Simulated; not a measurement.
# Electron bands of bismuthene monolayer

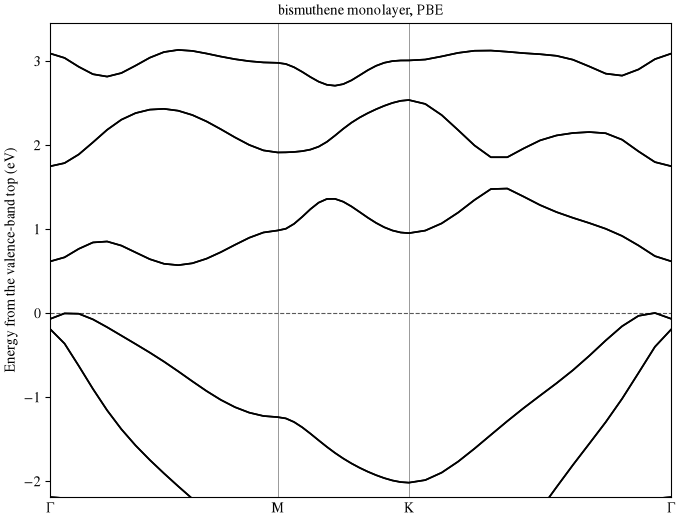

Bismuthene monolayer; a = 4.276 Å in the plane. The bands below were computed with PBE and spin–orbit coupling (a plane-wave cutoff of 420 eV and 12 × 12 × 1 k-points). Zero is the top of the valence band.

Along this path the valence-band top lies between Γ and K (about 6 % of the way from Γ) and the conduction-band bottom between M and Γ (about 44 % of the way from M). The gap between them is 0.57 eV and indirect; the smallest vertical gap is 0.67 eV, between Γ and M (about 6 % of the way from Γ). Another maximum, between Γ and M (about 6 % of the way from Γ), lies only 5 meV lower. PBE as a rule gives too small a gap, so the measured one is probably larger.

The run (SCF and bands, PBE, spin-orbit, Bi, 2 atoms, k-mesh 12×12×1, cutoff 420 eV) took 1.7 min on 2 threads of AMD EPYC 7R43 (Zen 3), shared host.
